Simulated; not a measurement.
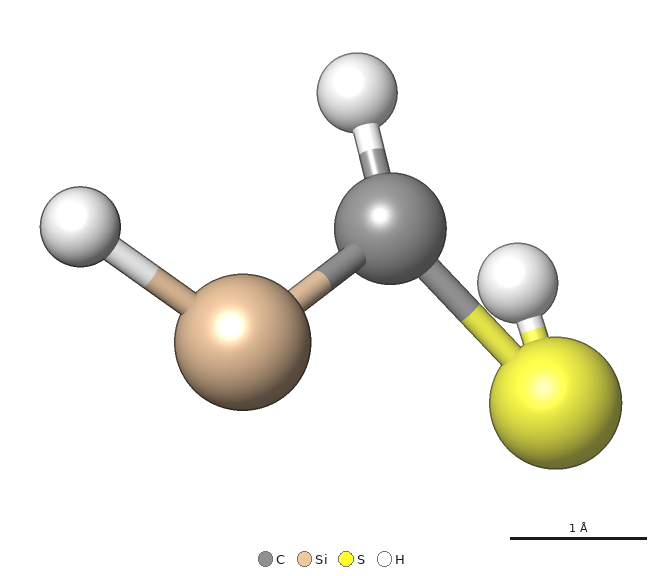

The picture shows the input geometry.

The calculation was set up as follows.

```yaml
crystal:
  periodic: [false, false, false]
  atoms:
    - {symbol: C, position_ang: [-0.594974, -0.019646, -0.787154]}
    - {symbol: Si, position_ang: [0.444021, 0.015590, 0.588926]}
    - {symbol: S, position_ang: [0.109742, -1.419612, -1.672293]}
    - {symbol: H, position_ang: [-1.439252, 0.664028, -0.839012]}
    - {symbol: H, position_ang: [-0.472301, -0.688929, -1.633039]}
    - {symbol: H, position_ang: [-0.019919, 1.061768, 1.564512]}
basis:
  gaussian: {orbitals: def2-SVPD}
total_charge: -1
hamiltonian: {xc: pbe, dispersion: d4}
relax: {f_tol: 0.03, max_steps: 250}
```

It was started with:

```sh
dft run in.yaml --threads 2 --pin off --events-out ev --progress --plain --max-ram 4352MiB
```

Result (its end):

```
859 factors; their error is unknown
mean field -19781.48526716 eV, -726.9561751960 hartree, gradient 2.1e-5 eV, S^2 0.000000; 1 other end points of the search recorded, 0 dependent functions left out
the calculation of the forces begins
reference -19781.48530862 eV, -726.9561767193 hartree; 20, 20 occupied and 75, 75 virtual orbitals, 859 factors
Total energy: -19781.64323308 eV, -726.9619803364 hartree
Atom 0 at    -0.599343    -0.422243    -0.752811 Å, force    -0.012885     0.017176    -0.001213 eV/Å
Atom 1 at     0.660814    -0.034469     0.618389 Å, force    -0.005323     0.000709     0.001277 eV/Å
Atom 2 at    -0.610464    -1.769802    -1.884491 Å, force    -0.002102     0.001778     0.001594 eV/Å
Atom 3 at    -1.535969     0.179186    -0.736242 Å, force     0.020768    -0.016438     0.000877 eV/Å
Atom 4 at     0.238248     0.410659    -1.086131 Å, force    -0.002112    -0.001311    -0.001207 eV/Å
Atom 5 at    -0.125969     1.249868     1.063226 Å, force     0.001654    -0.001913    -0.001328 eV/Å
Dipole moment:    -0.130929     0.366588     0.239157 e Å
```

Run time: the calculation behind this (6 atoms in its input) took 27 s on 2 threads of Arm Neoverse V2. The host was shared, so the time is rough. The program was a development build.
